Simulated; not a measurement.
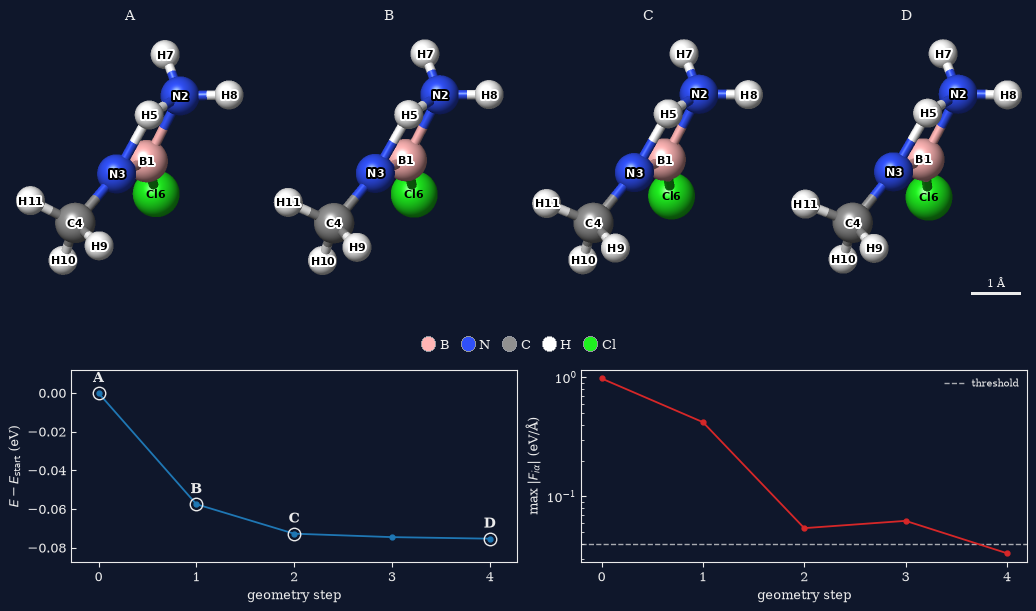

Frames of a constrained relaxation of CH6BClN2, marked on the history of the run. The picture is a ball-and-stick view, seen from a free direction.

The reaction that was planned forms N2–H5 and breaks B1–N2, N3–H5 (atoms numbered from 1 in input order).

The calculation used RKS PBE0-D4/def2-SVP.

Input file:
```yaml
crystal:
  periodic: [false, false, false]
  atoms:
    - {symbol: B, position_ang: [0.872400, 0.277700, 0.094900]}
    - {symbol: N, position_ang: [0.548900, 1.646600, -0.609000]}
    - {symbol: N, position_ang: [-0.354400, -0.263200, 0.029300]}
    - {symbol: C, position_ang: [-1.005700, -1.480600, 0.417700]}
    - {symbol: H, position_ang: [-0.509500, 1.001200, -0.583900]}
    - {symbol: Cl, position_ang: [2.463700, -0.105800, 0.672000]}
    - {symbol: H, position_ang: [0.968600, 1.829400, -1.514300]}
    - {symbol: H, position_ang: [0.598200, 2.493900, -0.053300]}
    - {symbol: H, position_ang: [-1.802100, -1.255600, 1.134300]}
    - {symbol: H, position_ang: [-0.317600, -2.199800, 0.874700]}
    - {symbol: H, position_ang: [-1.462500, -1.943900, -0.462500]}
basis:
  gaussian: {orbitals: def2-SVP}
hamiltonian: {xc: pbe0, dispersion: d4}
relax: {f_tol: 0.04, max_steps: 150, escape_saddle: false, constraints: [{distance: [1, 4]}, {distance: [0, 1]}, {distance: [2, 4]}]}
```

Launched with:
```bash
dft run in.yaml --threads 4 --pin off --events-out ev --progress --plain --max-ram 9574MiB
```

> Describe the path.

The energy falls by 0.075 eV in 4 geometry steps. Largest force component left free by the constraints: 0.98 eV/Å at the start, 0.033 eV/Å at the end. Cl6 moves most after the best rigid fit: 0.13 Å. Largest moves by element: Cl 0.13 Å, H 0.10 Å, N 0.09 Å, B 0.07 Å, C 0.02 Å. Some distances before and after: B1–Cl6 1.736 → 1.773 Å, C4–H10 1.095 → 1.106 Å, C4–H11 1.095 → 1.105 Å, C4–H9 1.095 → 1.105 Å. Bond angles that change, for instance: B1–N3–C4 138.1° → 133.4°, N3–B1–Cl6 139.9° → 136.5°, B1–N2–H5 73.4° → 71.0°. Cost: 24 s on 4 threads of Intel Xeon @ 2.50GHz (shared host). From step 0 to 1: H11 moves most (0.04 Å), energy −0.057 eV. From step 1 to 2: Cl6 moves most (0.05 Å), energy −0.015 eV. From step 2 to 4: Cl6 moves most (0.05 Å), energy −0.003 eV.
